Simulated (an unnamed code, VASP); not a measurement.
# Cu16CO (Cu(111)): VASP beside the unnamed code, part 2 of 2

One calculation is typed for both programs; each brings its own data sets and cutoff. How far apart do they land?

VASP 6.6.1 and the unnamed code.

So far: The structure; VASP: single point, PBE.

## 3. The unnamed code: single point, PBE

Level of this step: the unnamed code beside VASP: Kohn-Sham DFT, plane waves, PBE (unnamed code).

The unnamed code runs on its default PAW (the set named soft_2) files.

The same cell, functional, mesh and smearing now go to the unnamed code, which takes its cutoff from its data sets.

File input.yaml:

```yaml
crystal:
  lattice:
    - [5.1420389737, 0.0, 0.0]
    - [2.5710194868, 4.4531363784, 0.0]
    - [0.0, 0.0, 21.2976858615]
  atoms:
    - { symbol: Cu, position: [0.0, 0.0, 0.35215094] }
    - { symbol: Cu, position: [0.5, 0.0, 0.35215094] }
    - { symbol: Cu, position: [0.0, 0.5, 0.35215094] }
    - { symbol: Cu, position: [0.5, 0.5, 0.35215094] }
    - { symbol: Cu, position: [0.16666667, 0.16666667, 0.45071698] }
    - { symbol: Cu, position: [0.66666667, 0.16666667, 0.45071698] }
    - { symbol: Cu, position: [0.16666667, 0.66666667, 0.45071698] }
    - { symbol: Cu, position: [0.66666667, 0.66666667, 0.45071698] }
    - { symbol: Cu, position: [0.8351853611, 0.3296292679, 0.5477924771] }
    - { symbol: Cu, position: [0.33333333, 0.33333333, 0.5469812143] }
    - { symbol: Cu, position: [0.8351853611, 0.8351853611, 0.5477924771] }
    - { symbol: Cu, position: [0.3296292679, 0.8351853611, 0.5477924771] }
    - { symbol: Cu, position: [0.0, 0.0, 0.6493895387] }
    - { symbol: Cu, position: [0.4996354327, 0.0007291347, 0.6426442623] }
    - { symbol: Cu, position: [0.0007291347, 0.4996354327, 0.6426442623] }
    - { symbol: Cu, position: [0.4996354327, 0.4996354327, 0.6426442623] }
    - { symbol: C, position: [0.0, 0.0, 0.736380518] }
    - { symbol: O, position: [0.0, 0.0, 0.7907167643] }
hamiltonian:
  xc: pbe
  pseudopotentials: { kind: paw }
kpoints:
  mp_grid: { grid: [6, 6, 1] }
scf:
  occupations: { method: methfessel_paxton, width: 0.15 }
  n_extra_bands: 8
efield:
  axis: 3
  dipole_correction: true
  ramp_width: 0.04
output:
  forces: true
  eigenvalues: true
  write_density: true
  write_potential: true
  elf: true
  volumetric_format: npy
```

On the command line:

```
$ dft run input.yaml --threads 8 --pin off --max-ram 18432MiB --backend cpu --events-out ev --progress --plain --runs-dir out
```

Numbers of over 12 decimals in the logs are rounded to 6 here.

What it wrote:

```text
scf.n_extra_bands = 8 over 157 filled bands (N_el = 314.0): the run solves 165 bands
Engine: dft, aarch64-unknown-linux-gnu
Pseudopotentials: kind: paw
Pseudopotential: Cu, paw, valence charge 19, recommended cutoff 420 eV (normal), Cu.paw
Pseudopotential: C, paw, valence charge 4, recommended cutoff 420 eV (normal), C.paw
Pseudopotential: O, paw, valence charge 6, recommended cutoff 420 eV (normal), O.paw
Functional definition: PBE
  parameter kappa = 0.804
  parameter beta = 0.066725
  exchange = pbe_x(kappa = kappa, mu = beta*pi^2/3)
  correlation = pbe_c(beta = beta)
Crystal: 18 atoms, lattice volume = 487.679 Å³
Basis set: ecut = 420 eV, 9605 PW (Γ), exchange–correlation on 72×72×288 points (8 copies of the dense FFT grid, shifted against one another)
Bands: 165, of which v1, the nominal top of the filled ones, is band 157 counted from 1 (156 counted from 0)
Symmetry: 6 space group operations
Space group: P3m1 (ITA 156), of the structure as read, at distance tolerance 7.9e-5 Å
k-points: 7 of 36 (time reversal used)
Non-local potential: Cu, projectors of the file, l = 0: 3, l = 1: 2, l = 2: 3, l = 3: 1
Non-local potential: C, projectors of the file, l = 0: 2, l = 1: 2, l = 2: 1
Non-local potential: O, projectors of the file, l = 0: 2, l = 1: 2, l = 2: 1
PAW form: soft (Blöchl's): semilocal exchange-correlation on the pseudo side does not see the compensation charge
PAW one-centre angular grid: Cu, 590 points (default); XC on 64 Gauss nodes
PAW one-centre angular grid: C, 110 points (default); XC on 64 Gauss nodes
PAW one-centre angular grid: O, 110 points (default); XC on 64 Gauss nodes
Initial density: superposition of atomic densities (neutral atoms: chi_scale 0, normalization atom), corrected by the library's trained network
Initial wavefunctions: pseudopotential atomic-orbital guess
Functional: x = pbe(κ = 0.804, μ = 0.219515), c = pbe(β = 0.066725)
SCF iter   1: F=—  HF=-106816.334672 eV  |F-HF|=—  |Δ(HF+E_count)|=         —  Δρ=4.53e-3  dr2=5.03e-1  ethr=1.77e-3  p=-0.103 e·Å  D=-3.82e-2 V/Å  ΔV_dip=0.81 eV  dr2_dipole=3.62e-1  V_vac-E_F(+/−)=5.46/4.65 eV  ⟨swp⟩=6.0  Hψ=4733  notcnv=0
efield: sawtooth ramp at fractional position 0.0514 (placed from the atoms, in the widest stretch of the axis that holds none; the zero of the levels goes with the place), width 0.0400; the density the first Hamiltonian is built on has a dipole p = -0.103 e·Å; the dipole correction subtracts the counter field D = -3.82e-2 V/Å, which shifts the + side's vacuum level by +0.81 eV against the − side's; the planar-averaged density in the ramp window peaks in size at 1.3e-4 e/Å³
preconditioner: auto → LDOS  [insulator: Δε(μ)=0.318 eV  Ē_g=4.791 eV  σ=0.150 eV  W_gap=0.75  n_scr=136 (ndim 8)  ℏωp=22.9 eV  f_vac=0.532  D(μ)=1.56/eV (n_scr^D=4)  ε∞_Penn≈23.9  β→1.0]
SCF iter   2: F=—  HF=-106816.534733 eV  |F-HF|=—  |Δ(HF+E_count)|=   2.00e-1  S|Δr|=    0.00e0  Δρ=1.20e-2  dr2=5.50e0  ethr=1.60e-4  p=0.082 e·Å  D=3.03e-2 V/Å  ΔV_dip=-0.64 eV  dr2_dipole=2.61e0  V_vac-E_F(+/−)=4.35/4.99 eV  ⟨swp⟩=2.0  Hψ=2166  notcnv=0  defer=6
SCF iter   3: F=—  HF=-106816.337971 eV  |F-HF|=—  |Δ(HF+E_count)|=   1.97e-1  S|Δr|=    0.00e0  Δρ=3.56e-3  dr2=3.57e-1  ethr=1.60e-4  p=0.018 e·Å  D=6.72e-3 V/Å  ΔV_dip=-0.14 eV  dr2_dipole=8.99e-2  V_vac-E_F(+/−)=4.72/4.86 eV  ⟨swp⟩=2.1  Hψ=2134  notcnv=0
SCF iter   4: F=—  HF=-106816.325540 eV  |F-HF|=—  |Δ(HF+E_count)|=   1.24e-2  S|Δr|=    0.00e0  Δρ=2.38e-3  dr2=2.30e-2  ethr=1.14e-4  p=0.001 e·Å  D=3.75e-4 V/Å  ΔV_dip=-0.01 eV  dr2_dipole=9.04e-6  V_vac-E_F(+/−)=4.81/4.82 eV  ⟨swp⟩=2.0  Hψ=1416  notcnv=0  defer=1
SCF iter   5: F=—  HF=-106816.322361 eV  |F-HF|=—  |Δ(HF+E_count)|=   3.18e-3  S|Δr|=    0.00e0  Δρ=4.96e-4  dr2=1.56e-3  ethr=7.32e-6  p=0.005 e·Å  D=1.83e-3 V/Å  ΔV_dip=-0.04 eV  dr2_dipole=2.15e-4  V_vac-E_F(+/−)=4.78/4.82 eV  ⟨swp⟩=2.0  Hψ=1839  notcnv=0  defer=1
SCF iter   6: F=—  HF=-106816.322172 eV  |F-HF|=—  |Δ(HF+E_count)|=   1.90e-4  S|Δr|=    0.00e0  Δρ=1.34e-4  dr2=6.67e-5  ethr=4.96e-7  p=0.008 e·Å  D=3.13e-3 V/Å  ΔV_dip=-0.07 eV  dr2_dipole=4.89e-10  V_vac-E_F(+/−)=4.77/4.83 eV  ⟨swp⟩=2.6  Hψ=1795  notcnv=0  defer=1
SCF iter   7: F=—  HF=-106816.322261 eV  |F-HF|=—  |Δ(HF+E_count)|=   8.91e-5  S|Δr|=    0.00e0  Δρ=1.47e-4  dr2=1.04e-4  ethr=2.12e-8  p=0.009 e·Å  D=3.50e-3 V/Å  ΔV_dip=-0.07 eV  dr2_dipole=9.79e-6  V_vac-E_F(+/−)=4.76/4.84 eV  ⟨swp⟩=2.6  Hψ=2301  notcnv=0
SCF iter   8: F=—  HF=-106816.322256 eV  |F-HF|=—  |Δ(HF+E_count)|=   4.93e-6  S|Δr|=    0.00e0  Δρ=4.83e-5  dr2=8.82e-6  ethr=2.12e-8  p=0.009 e·Å  D=3.51e-3 V/Å  ΔV_dip=-0.07 eV  dr2_dipole=8.65e-8  V_vac-E_F(+/−)=4.76/4.84 eV  ⟨swp⟩=2.0  Hψ=1781  notcnv=0
SCF iter   9: F=—  HF=-106816.322256 eV  |F-HF|=—  |Δ(HF+E_count)|=   4.63e-7  S|Δr|=    0.00e0  Δρ=2.60e-5  dr2=2.73e-6  ethr=2.81e-9  p=0.009 e·Å  D=3.51e-3 V/Å  ΔV_dip=-0.07 eV  dr2_dipole=1.12e-7  V_vac-E_F(+/−)=4.76/4.84 eV  ⟨swp⟩=2.1  Hψ=1879  notcnv=0
SCF iter  10: F=—  HF=-106816.322257 eV  |F-HF|=—  |Δ(HF+E_count)|=   3.18e-7  S|Δr|=    0.00e0  Δρ=1.20e-5  dr2=6.48e-7  ethr=8.71e-10  p=0.010 e·Å  D=3.53e-3 V/Å  ΔV_dip=-0.08 eV  dr2_dipole=2.09e-8  V_vac-E_F(+/−)=4.76/4.84 eV  ⟨swp⟩=2.0  Hψ=1851  notcnv=0
SCF iter  11: F=—  HF=-106816.322257 eV  |F-HF|=—  |Δ(HF+E_count)|=   2.24e-7  S|Δr|=    0.00e0  Δρ=5.26e-6  dr2=1.25e-7  ethr=2.07e-10  p=0.010 e·Å  D=3.53e-3 V/Å  ΔV_dip=-0.08 eV  dr2_dipole=1.25e-8  V_vac-E_F(+/−)=4.76/4.84 eV  ⟨swp⟩=2.0  Hψ=1785  notcnv=0
SCF iter  12: F=-106816.322257 eV  HF=-106816.322257 eV  |F-HF|=2.54e-8  |Δ(HF+E_count)|=   2.88e-7  S|Δr|=    0.00e0  Δρ=3.33e-6  dr2=6.73e-8  ethr=3.18e-11  p=0.010 e·Å  D=3.53e-3 V/Å  ΔV_dip=-0.08 eV  dr2_dipole=4.16e-9  V_vac-E_F(+/−)=4.76/4.84 eV  ⟨swp⟩=14.7  Hψ=9886  notcnv=0
WARN: efield: at this solve's end the planar-averaged density reaches 3.49e-5 e/Å³ inside the ramp window [0.0045, 0.1384] (bound 1e-5 e/Å³), and -2.41e-5 e/Å³ on another of its planes; by the running means of the window's planes the mean density over a ramp is at most 1.82e-5 e/Å³, which is held to the bound (the quickstart, § The vacuum guard, A window that rings); the window's nearer edge stands 4.55 Å from this s [...]
SCF 1 converged in 12 iterations: F = -106816.322257 eV  dr2 = 6.73e-8
  greatest PAW one-centre occupation: 1.000 electrons in one spin orbital (limit 2), on the Cu atom at site 14 (counted from 0), in its partial waves of l = 0
WARN: The output density's exchange-correlation potential varies sharply where the density is thin. Do not read a vacuum level from v_tot or v_xc, or from such a field of the output density. On a cell that repeats whose density bears no net charge and no dipole along the vacuum's axis use v_es (v_loc + v_h of the components); under efield.dipole_correction with no amplitude use v_es + v_field, which holds any externa [...]
SCF converged after 12 iterations
Stability not checked: this state was not tested for a lower state beside it, because cold or Methfessel-Paxton smearing, or corrected tetrahedra, fill the levels in a way that the test cannot read (fill_not_monotonic; see scf.lower_state_search)
Free energy (F): -106816.322257 eV
Harris-Foulkes:  -106816.322257 eV  (|F-HF|=2.54e-8)
Internal energy: -106816.340864 eV  (E = F + TS)
E sigma→0 (E₀):  -106816.326909 eV
Entropy (-TS):   0.018607 eV (1.034 meV/atom)
Fermi energy:    4.069324 eV
Dipole field:    D = 0.003473 V/Å  (p = 0.009361 e·Å, saw-weighted, corrected)
Work function:   Φ+ = 4.7653 eV   Φ− = 4.8392 eV
Levels:          The Fermi level and band energies are counted from a zero that moves with the ramp; work functions are not
Vacuum region:   at the solve's end the planar-averaged density reaches 3.49e-5 e/Å³ inside the ramp window [0.0045, 0.1384] (bound 1e-5 e/Å³), and -2.41e-5 e/Å³ on another of its planes; by the running means of the window's planes the mean density over a ramp is at most 1.82e-5 e/Å³, which is held to the bound (the quickstart, § The vacuum guard, A window that rings)
--- Per-component energies (eV) ---
  E_band       = -9631.351907
  E_kinetic    = 5048.242350
  E_local      = -556839.358421  (includes V_loc(G=0)·N_el)
  E_nonlocal   = 6329.633611
  E_hartree    = 272556.447344
  E_xc         = -1542.198339
  E_vxc        = -1985.405896  (∫ρ·V_xc dr)
  E_paw        = -26877.659129  (= ΣΔE_a)
  E_vpaw       = -7298.891386  (= ΣTr[D̂ρ^β])
  E_aug_tail   = 0.006680  (compensation charges beyond the density's cutoff)
  E_efield     = 0.000016  (sawtooth field / dipole correction)
  E_vefield    = 1.489627  (∫n·V_field dr)
  E_ewald      = 194508.545023
  E_smearing   = 0.018607  (= −TS)
  E_closure    = -0.000000  (closes the sum)
  Σ components = -106816.322257   (vs F -106816.322257, Δ=0.00e0)
--- Forces (eV/Å), atoms counted from 1 ---
  atom   1  Cu    -0.00000000     0.00000000     0.13644467
  atom   2  Cu    -0.00000000     0.02221337     0.07707825
  atom   3  Cu     0.01923734    -0.01110669     0.07707825
  atom   4  Cu    -0.01923734    -0.01110669     0.07707825
  atom   5  Cu     0.01352046     0.00780604    -0.13971830
  atom   6  Cu    -0.01352046     0.00780604    -0.13971830
  atom   7  Cu     0.00000000    -0.01561208    -0.13971830
  atom   8  Cu    -0.00000000     0.00000000     0.00930570
  atom   9  Cu     0.00000000    -0.01662558     0.02603774
  atom  10  Cu    -0.00000000    -0.00000000     0.01800840
  atom  11  Cu     0.01439818     0.00831279     0.02603774
  atom  12  Cu    -0.01439818     0.00831279     0.02603774
  atom  13  Cu     0.00000000     0.00000000     0.06238086
  atom  14  Cu     0.00000000    -0.00306064    -0.02990410
  atom  15  Cu    -0.00265059     0.00153032    -0.02990410
  atom  16  Cu     0.00265059     0.00153032    -0.02990410
  atom  17  C     -0.00000000     0.00000000     0.78926864
  atom  18  O      0.00000000     0.00000000    -0.81587251
  max |Σ_I F_I| component: 1.65e-5 eV/Å
--- Band table (eV; the first three rows and the last of 7) ---
  k-point 0: bands = [... 153 lower, 3.6814, 3.6814, 3.8102, 4.5491, 4.5491, 4.8229, 5.0453, 5.1508, ... 4 higher]
  k-point 1: bands = [... 153 lower, 3.3857, 3.7430, 3.8137, 3.8706, 4.3801, 4.4102, 4.6250, 5.2290, ... 4 higher]
  k-point 2: bands = [... 153 lower, 2.8826, 3.6626, 3.8974, 3.9070, 4.3454, 4.3526, 4.6303, 5.4051, ... 4 higher]
  k-point 6: bands = [... 153 lower, 2.5148, 2.7113, 3.3623, 3.3937, 3.9132, 5.1515, 5.1617, 6.3216, ... 4 higher]
```

Elapsed: 27 s, on 8 threads of Arm Neoverse N1, shared host; peak memory 2.7 GiB; 3.4 min of CPU time.

## 4. Comparison

Known differences besides the PAW data sets themselves: the data sets hold 314 valence electrons in the unnamed code (default PAW (the set named soft_2) files) and 186 in VASP; the cutoff is 420 eV in the unnamed code and 440 eV in VASP (PREC = Normal, projectors in real space). Total energies have different zeros and are not compared.

Both answers:

| quantity | unnamed code | VASP | difference |
| --- | --- | --- | --- |
| work function, lower of the two faces (eV) | 4.77 | 4.79 | -0.02 |
| work function, higher of the two faces (eV) | 4.84 | 4.82 | +0.02 |

Forces on 10 of the 18 atoms, picked by the larger force of the two programs (eV/Å; atoms numbered as in POSCAR):

```
atom        unnamed x, y, z           VASP x, y, z
 Cu1    0.000, 0.000, 0.136    0.000, 0.000, 0.115
 Cu2    0.000, 0.022, 0.077    0.000, 0.022, 0.057
 Cu3   0.019, -0.011, 0.077   0.019, -0.011, 0.057
 Cu4  -0.019, -0.011, 0.077  -0.019, -0.011, 0.057
 Cu5   0.014, 0.008, -0.140   0.013, 0.007, -0.141
 Cu6  -0.014, 0.008, -0.140  -0.013, 0.007, -0.141
 Cu7  0.000, -0.016, -0.140  0.000, -0.015, -0.141
Cu13    0.000, 0.000, 0.062    0.000, 0.000, 0.018
 C17    0.000, 0.000, 0.789    0.000, 0.000, 0.028
 O18   0.000, 0.000, -0.816    0.000, 0.000, 0.020
```

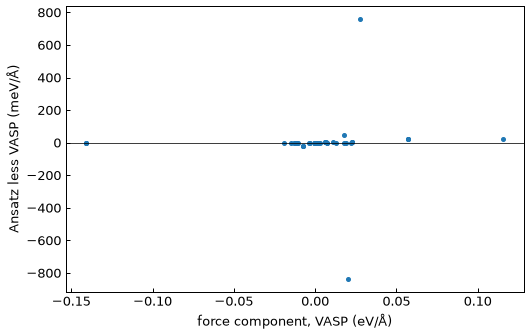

Difference of the force components against their size.

The forces differ by 154 meV/Å r.m.s., which is 380.7 % of the r.m.s. force of 0.04 eV/Å (both taken over all components, held atoms included).

## 5. Further runs

The difference is large enough to ask for its cause, so further runs change the set-up of one program at a time, as the table lists.

| run | r.m.s. force difference (meV/Å) |
| --- | --- |
| as above | 154 |
| unnamed code's larger PAW set (cutoff 1050 eV) | 154 |

The further unnamed-code run took 1.7 min on 8 threads of Arm Neoverse N1, shared host.

## 6. Summary of results

```yaml
r_m_s_force_difference_single_point_pbe: 154 meV/Å
```

**Reading.** The r.m.s. force difference is 154 meV/Å (single point, PBE), beyond the 12 meV/Å picked in this series as the mark of a large difference. For single point, PBE: no further run halves the r.m.s. force difference; only the unnamed code's side was varied. 1 further run on this material is not shown. Differences of this kind measure data sets and numerical settings, not the functional's error against experiment.

[Lines on the potential files, build, host, timing and source positions are cut from VASP's logs without a mark.]

[Logs are printed without paths, hosts, clocks, repeated set-up lines and the standing remarks that a program may print on its own settings, such as how far it seeks lower states.]

[Hosts, paths, dates, database ids (printed as entryN), source tags and the programs' standing remarks are cut or masked in the printed files.]
